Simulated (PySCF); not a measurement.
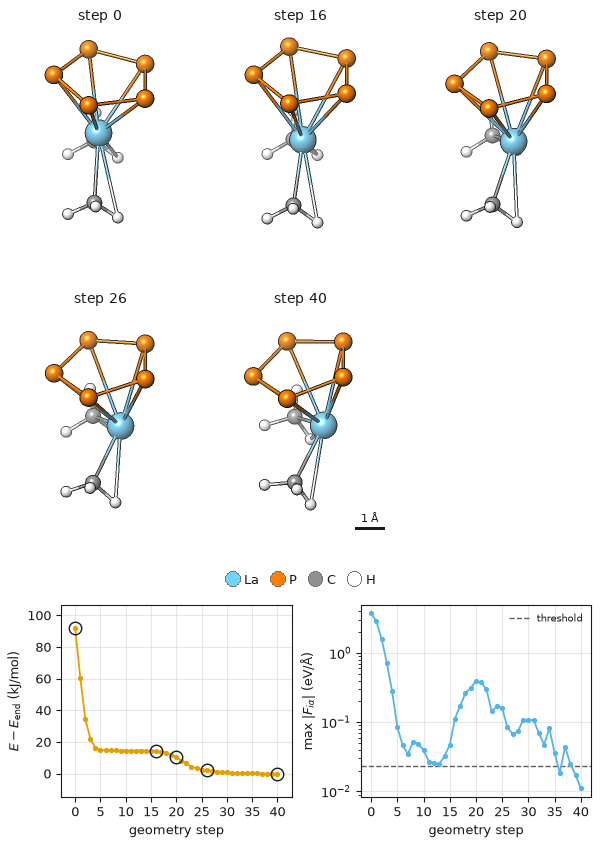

Frames of a relaxation of C$_{2}$H$_{6}$LaP$_{5}$, marked on the history of the run. A ball-and-stick model, seen from a free direction.

Method: RKS BP86, La lcecp-1-SVP with ECP46, P def2-SVP, C def2-SVP, H def2-SVP; non-relativistic Hamiltonian with scalar-relativistic core potentials; density fitting (PySCF 2.14.0). Settings: symmetry kept (Cs).

Describe the path.

Answer. The La atom moves most after the best rigid fit: 0.98 Å. Largest moves by element: La 0.98 Å, P 0.81 Å, H 0.54 Å, C 0.25 Å. Among the contacts that change: La–P 3.000 → 3.295 Å, La–P 3.000 → 3.258 Å, H–La 3.085 → 2.889 Å, La–P 3.000 → 3.159 Å. Bond angles that change, for instance: La–C–H 109.5° → 123.4°, La–C–H 109.5° → 99.1°, La–P–P 69.4° → 72.9°. After 40 geometry steps the energy has fallen by 92.0 kJ/mol. Largest force component: 3.7 eV/Å at the start, 0.011 eV/Å at the end. The forces were under the threshold at step 36 (counted from 0), but the run went on from there. From step 0 to 16: the La atom moves most (0.34 Å), energy −77.9 kJ/mol. From step 16 to 20: La and P atoms move most (0.40 Å), energy −3.33 kJ/mol. From step 20 to 26: a P atom moves most (0.28 Å), energy −8.74 kJ/mol. From step 26 to 40: H atoms move most (0.30 Å), energy −2.06 kJ/mol.

| step | E − E(0), kJ/mol | largest force component, eV/Å |
| --- | --- | --- |
| 0 | 0.00 | 3.7373 |
| 1 | -31.29 | 2.8833 |
| 2 | -57.62 | 1.6040 |
| 3 | -69.84 | 0.7187 |
| 4 | -75.78 | 0.2812 |
| 5 | -77.04 | 0.0854 |
| 6 | -77.18 | 0.0469 |
| 7 | -77.25 | 0.0346 |
| 8 | -77.32 | 0.0522 |
| 9 | -77.37 | 0.0490 |
| 10 | -77.40 | 0.0398 |
| 12 | -77.42 | 0.0259 |
| 13 | -77.44 | 0.0250 |
| 15 | -77.54 | 0.0471 |
| 16 | -77.88 | 0.1134 |
| 18 | -78.76 | 0.2651 |
| 19 | -80.27 | 0.3127 |
| 21 | -83.92 | 0.3760 |
| 23 | -87.62 | 0.1436 |
| 24 | -88.59 | 0.1704 |
| 26 | -89.94 | 0.0845 |
| 27 | -90.39 | 0.0676 |
| 29 | -90.91 | 0.1077 |
| 31 | -91.41 | 0.1082 |
| 32 | -91.59 | 0.0694 |
| 34 | -91.68 | 0.0819 |
| 35 | -91.75 | 0.0362 |
| 37 | -91.94 | 0.0445 |
| 38 | -91.96 | 0.0250 |
| 40 | -92.00 | 0.0111 |

The PySCF run behind this (14 atoms in its input) took 5.5 min of wall time on 4 threads of AMD EPYC 9R45 (Zen 5). The host was shared with other jobs, which can slow a run.
